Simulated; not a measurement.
C$_{4}$H$_{11}$Ga

```yaml
atoms:
  - { symbol: Ga, position_ang: [-0.2082, -0.3677, 0.0040] }
  - { symbol: C, position_ang: [1.7501, -0.3566, 0.3788] }
  - { symbol: C, position_ang: [2.3089, -1.5963, 1.0883] }
  - { symbol: H, position_ang: [1.9924, 0.5746, 0.9377] }
  - { symbol: H, position_ang: [2.2383, -0.2215, -0.6152] }
  - { symbol: H, position_ang: [3.4132, -1.5528, 1.2111] }
  - { symbol: H, position_ang: [1.8767, -1.7207, 2.1033] }
  - { symbol: H, position_ang: [2.0789, -2.5287, 0.5311] }
  - { symbol: C, position_ang: [-1.1964, 1.3116, -0.4191] }
  - { symbol: C, position_ang: [-2.5784, 1.1385, -1.0613] }
  - { symbol: H, position_ang: [-0.5364, 1.9541, -1.0436] }
  - { symbol: H, position_ang: [-1.2803, 1.8566, 0.5506] }
  - { symbol: H, position_ang: [-3.0981, 2.1092, -1.2169] }
  - { symbol: H, position_ang: [-2.5135, 0.6451, -2.0536] }
  - { symbol: H, position_ang: [-3.2461, 0.5071, -0.4382] }
  - { symbol: H, position_ang: [-1.0014, -1.7524, 0.0430] }
```

Geometry: PBE-D4/def2-SVP; not at a stationary point (largest force 0.5 eV/Å).

Computed with an electronic-structure code, RKS PBE0-D4/def2-TZVP.

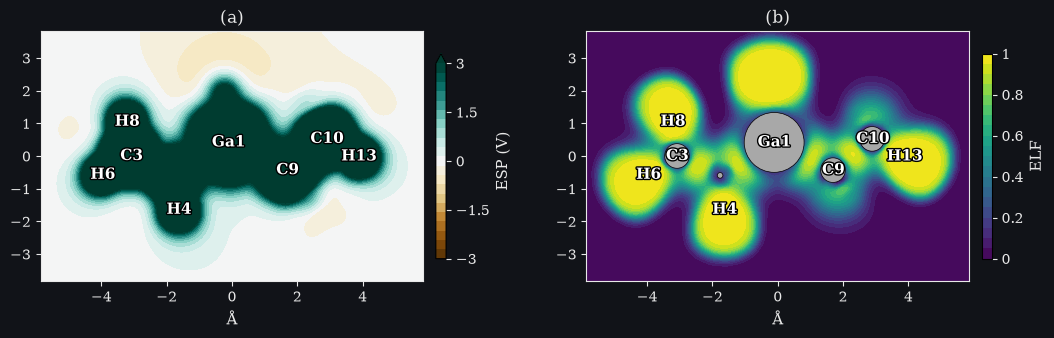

Figure 1. (a) electrostatic potential; (b) electron localisation function on the plane of atoms C9, C10 and H13. Grey discs cover the atomic cores in the ELF map.

Q: Interpret the plot.

A:
- The section cuts through Ga, C and H sites.
- C–C (1.53 Å): the ELF peaks at about 0.95 between the atoms, as expected for localised, covalent bonding.
- C–Ga (1.99 Å): the ELF peaks at about 0.90 in the valence shell of C, 0.7 Å from its nucleus, and is about 0.55 at the midpoint.
- C–H (1.11 Å): the ELF climbs to about 1 towards the hydrogen, as it does in any bond to H: a covalent bond by its length.
- In this plane, outside the dense part of the molecule, the potential is most negative (−0.5 V) near H16, which lies off the plane.

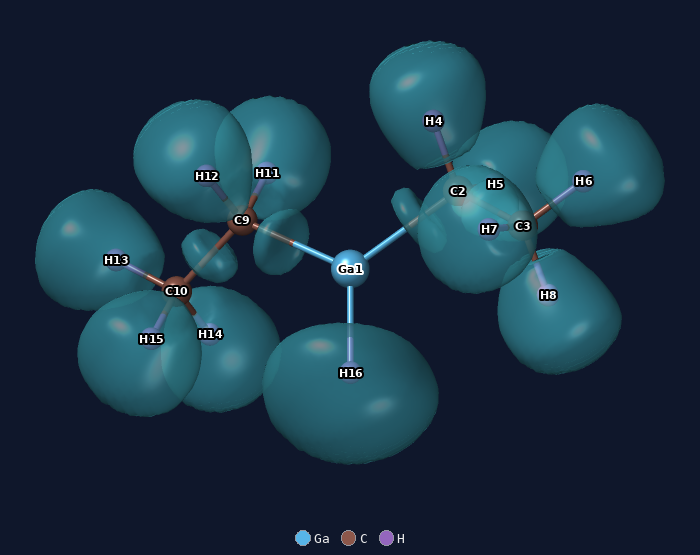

Figure 2. Isosurface of the ELF at 0.8 (cyan), seen at a tilt. Core shells and regions of very low density are left out.

Q: What do the ELF domains correspond to?

A: The surface consists of two regions between bonded C–C atoms (shared pairs), eleven regions around hydrogen nuclei and two lobes of the valence shell of C pointing towards Ga (polar bonds).

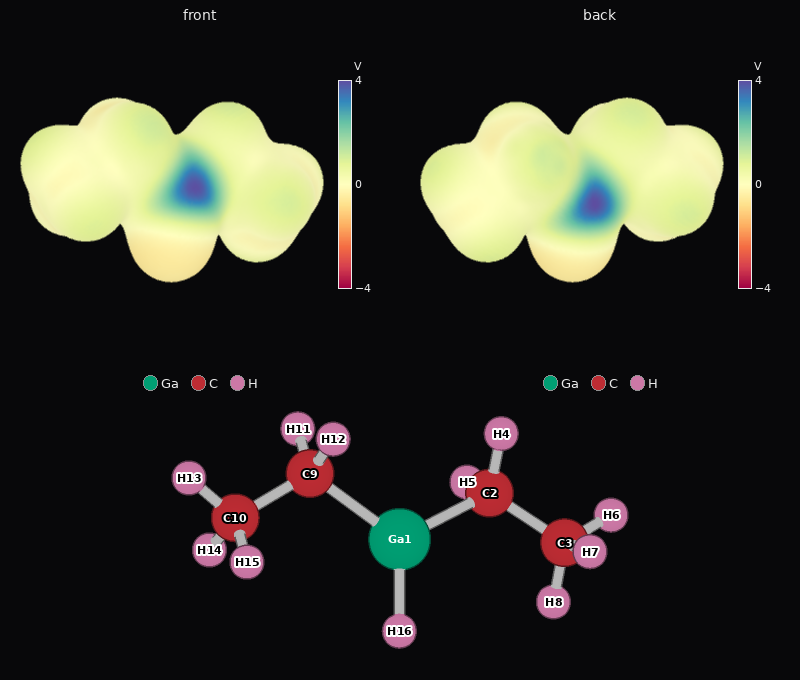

Figure 3. The molecular electrostatic potential painted on the density surface at 0.004 e/bohr³, seen from the front and from behind; red is negative and blue positive. The bare structure is drawn below in the same view.

Q: Which sites attract a positive test charge, and which a negative one?

A: A positive charge is drawn to the negative regions and a negative charge to the positive ones. The most negative region (about −0.5 V, or −12 kcal/mol for a unit charge) lies over H16, the most positive (about +3.8 V, or +88 kcal/mol for a unit charge) over Ga1.

The PBE0-D4/def2-TZVP single point behind this (16 atoms in its input) took 8 s of wall time on 2 threads of AMD EPYC 7R13. The command was `dft run in.yaml --threads 2 --pin off --events-out ev --progress --plain --max-ram 32768MiB --backend cpu`. The host was shared with other jobs. The program was a development build.
